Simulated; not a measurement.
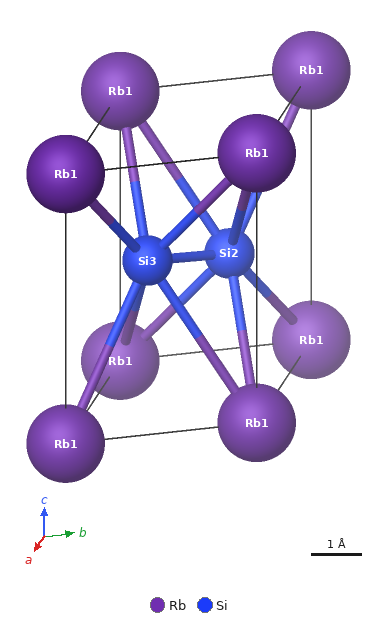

Figure 1. The input geometry of run A (ball-and-stick view of the cell of the calculation, seen at an oblique angle; atoms are numbered from 1 in the order of the input).

# Mending a geometry relaxation on RbSi$_{2}$

System: RbSi$_{2}$ (3 atoms in the cell).
Method of run A: DFT, PBE, plane waves, PAW.

The structure was made by a generator, so it may or may not be a known phase. Text and figures count atoms from 1; the logs count them from 0 in places.

Input, run A:
```yaml
crystal:
  lattice:
    - [3.9702272131, 0.0, 0.0]
    - [-1.9851136065, 3.4383176253, 0.0]
    - [0.0, 0.0, 6.0518687084]
  atoms:
    - { symbol: Rb, position: [0.0, 0.0, 0.0] }
    - { symbol: Si, position: [0.3333333333, 0.6666666667, 0.4490520842] }
    - { symbol: Si, position: [0.6666666667, 0.3333333333, 0.5509479158] }
basis:
  ecutwfc: 420
kpoints:
  mp_grid: { grid: [12, 12, 8] }
hamiltonian:
  xc: pbe
scf:
  occupations: { method: fermi_dirac, width: 0.3 }
  n_extra_bands: 0
  max_iter: 80
output:
  forces: true
  eigenvalues: true
  stress: true
relax:
  adjacent_minimum: "off"
  f_tol: 0.001
  max_steps: 60
  cell: { stress_tol: 0.01 }
```

Command:
```bash
dft run input.yaml --threads 1 --pin off --max-ram 2560MiB --backend cpu --events-out ev --progress --plain --runs-dir out
```

Hardware: 1 thread of Arm Neoverse V1, 24 GiB of memory available, shared host.

Output (run A):
```
Error: inconsistent input (scf.n_extra_bands, scf.occupations.method): n_bands = 9 leaves no empty band above the 9 bands per channel that the deck's 17 electrons occupy, and the occupations search for the Fermi level (a smearing at a finite width, or tetrahedra): a level found among occupied bands alone can fill a metal as an insulator; raise scf.n_extra_bands until at least 10 bands are solved (omitted, it auto-derives to 14) (see scf.n_extra_bands in the input reference)
```

**What went wrong, and how is the input to be mended?**

This input holds a deliberate fault: too few bands (`scf.n_extra_bands` and `scf.occupations`). Smearing needs empty bands above the Fermi level. The program refused the input: “inconsistent input (scf.n_extra_bands, scf.occupations.method): n_bands = 9 leaves no empty band above the 9 bands per channel that the deck's 17 electrons occupy, and the occupations search for the Fermi level (a smearing at a finite width, or tetrahedra): a level found among occupied bands alone can fill a metal as an insulator …”

A run of the same system that converges differs from this input as follows (lines with − go, lines with + come):
```diff
-  occupations: { method: fermi_dirac, width: 0.3 }
-  n_extra_bands: 0
-  max_iter: 80
+  occupations: { method: fermi_dirac, width: 0.15 }
```

Output, shortened to warnings, some set-up lines, iterations and results (run B):
```
Basis set: ecut = 420 eV, 1605 PW (Γ), exchange–correlation on 54×54×90 points (8 copies of the dense FFT grid, shifted against one another)
Symmetry: 12 space group operations
k-points: 131 of 1152
Initial density: superposition of atomic densities (neutral atoms: chi_scale 0, normalization atom), corrected by the library's trained network
[...]
SCF iter   1: F=—  HF=-4538.822424 eV  |F-HF|=—  |Δ(HF+E_count)|=         —  Δρ=2.89e-3  dr2=6.80e-3  ethr=1.77e-3  ⟨swp⟩=6.1  Hψ=11294  notcnv=0
SCF iter   2: F=—  HF=-4538.822050 eV  |F-HF|=—  |Δ(HF+E_count)|=   3.74e-4  Δρ=1.77e-3  dr2=2.99e-3  ethr=4.00e-5  ⟨swp⟩=1.5  Hψ=3189  notcnv=0
SCF iter   3: F=—  HF=-4538.821621 eV  |F-HF|=—  |Δ(HF+E_count)|=   4.28e-4  Δρ=3.02e-4  dr2=2.13e-4  ethr=1.76e-5  ⟨swp⟩=2.0  Hψ=2553  notcnv=0
SCF iter   4: F=—  HF=-4538.821611 eV  |F-HF|=—  |Δ(HF+E_count)|=   1.02e-5  Δρ=1.28e-4  dr2=6.84e-5  ethr=1.25e-6  ⟨swp⟩=1.2  Hψ=1891  notcnv=0
SCF iter   5: F=—  HF=-4538.821607 eV  |F-HF|=—  |Δ(HF+E_count)|=   4.18e-6  Δρ=6.83e-5  dr2=6.42e-6  ethr=4.02e-7  ⟨swp⟩=2.5  Hψ=2499  notcnv=0
[... 18 lines ...]
SCF iter   4: F=—  HF=-4538.821690 eV  |F-HF|=—  |Δ(HF+E_count)|=   1.00e-9  Δρ=3.62e-7  dr2=7.41e-11  ethr=3.29e-12  ⟨swp⟩=2.0  Hψ=2363  notcnv=0
SCF iter   5: F=—  HF=-4538.821690 eV  |F-HF|=—  |Δ(HF+E_count)|=  5.78e-10  Δρ=1.05e-7  dr2=9.55e-12  ethr=1.00e-12  ⟨swp⟩=1.0  Hψ=1703  notcnv=0
SCF iter   6: F=-4538.821690 eV  HF=-4538.821690 eV  |F-HF|=9.09e-13  |Δ(HF+E_count)|=  6.37e-12  Δρ=2.14e-8  dr2=5.43e-13  ethr=1.00e-12  ⟨swp⟩=5.1  Hψ=7804  notcnv=0
SCF 4 converged in 6 iterations: F = -4538.821690 eV  dr2 = 5.43e-13
relax step   4: F+E_penalty+E_count = -4538.82168975 eV  Δ(F+E_penalty+E_count) = -8.117e-6 eV  max|allowed force component| = 4.825e-4 eV/Å  Δτ_max = 0.0000 Å  P = +0.004 …
basis re-selected at this cell: Δ(F+E_penalty+E_count) = -8.117e-6 eV, ΔP = +0.000 GPa vs the last step (what re-selecting the basis moved, of the pressure what is left beyond the Pulay correction that the steps carried, after the strain that the cell walked since its last selection, with what the …
SCF converged after 6 iterations
Free energy (F): -4538.821690 eV
Harris-Foulkes:  -4538.821690 eV  (|F-HF|=9.09e-13)
Internal energy: -4538.739697 eV  (E = F + TS)
E sigma→0 (E₀):  -4538.780693 eV
Entropy (-TS):   -0.081993 eV (-27.331 meV/atom)
Fermi energy:    6.146579 eV
--- Per-component energies (eV) ---
  E_band       = -66.012952
  E_kinetic    = 271.918268
  E_local      = -577.892687  (includes V_loc(G=0)·N_el)
  E_nonlocal   = 224.662099
  E_hartree    = 143.277659
  E_xc         = -240.456735
  E_vxc        = -229.745155  (∫ρ·V_xc dr)
  E_paw        = -3643.156190  (= ΣΔE_a)
  E_vpaw       = -41.510806  (= ΣTr[D̂ρ^β])
  E_aug_tail   = 0.000012  (compensation charges beyond the density's cutoff)
  E_ewald      = -717.092123
  E_smearing   = -0.081993  (= −TS)
  E_closure    = 0.000000  (closes the sum)
  Σ components = -4538.821690   (vs F -4538.821690, Δ=0.00e0)
--- Forces (eV/Å), atoms counted from 1 ---
  atom   1  Rb     0.00000000    -0.00000000     0.00000000
  atom   2  Si    -0.00000000     0.00000000     0.00048255
  atom   3  Si     0.00000000    -0.00000000    -0.00048255
  max |Σ_I F_I| component: 9.25e-18 eV/Å
--- Stress (GPa, compression-positive) ---
        0.002303       0.000000       0.000000
        0.000000       0.002303       0.000000
        0.000000       0.000000       0.007118
  P = ⅓ Tr σ = 0.0039 GPa (0.039 kbar)
--- Relaxed structure (3 steps of the walk, 3 accepted, 1 SCFs on fresh bases) ---
  F+E_penalty+E_count = -4538.82168975 eV   max|allowed force component| = 4.825e-4 eV/Å   (the final SCF, on the basis selected at the relaxed cell)
  cell:  # Å, volume = 82.7323 Å³
    - [3.9727490218232915, -2.8885859570341524e-11, -1.931219249387472e-33]
    - [-1.98637451088663, 3.4405015757731925, -8.082380286244463e-34]
    - [-2.943782488323051e-33, -3.1221935482214175e-33, 6.052878878259401]
  atoms:
    - { symbol: Rb, position: [-3.5950106212231886e-35, 4.667810816797364e-35, 2.0590230357872116e-84] }
[...]
```

The two runs side by side:

| quantity | run A | run B |
| --- | --- | --- |
| outcome | refused | converged |
| free energy per atom (eV) | – | −1512.9406 |
| gap on the mesh (eV) | – | 0.00 |
| pressure (GPa) | – | 0.00 |
| volume per atom (Å³) | – | 27.58 |
| largest force (eV/Å) | – | 0.000 |
| SCF iterations | – | 20 |
| irreducible k-points | – | 131 |
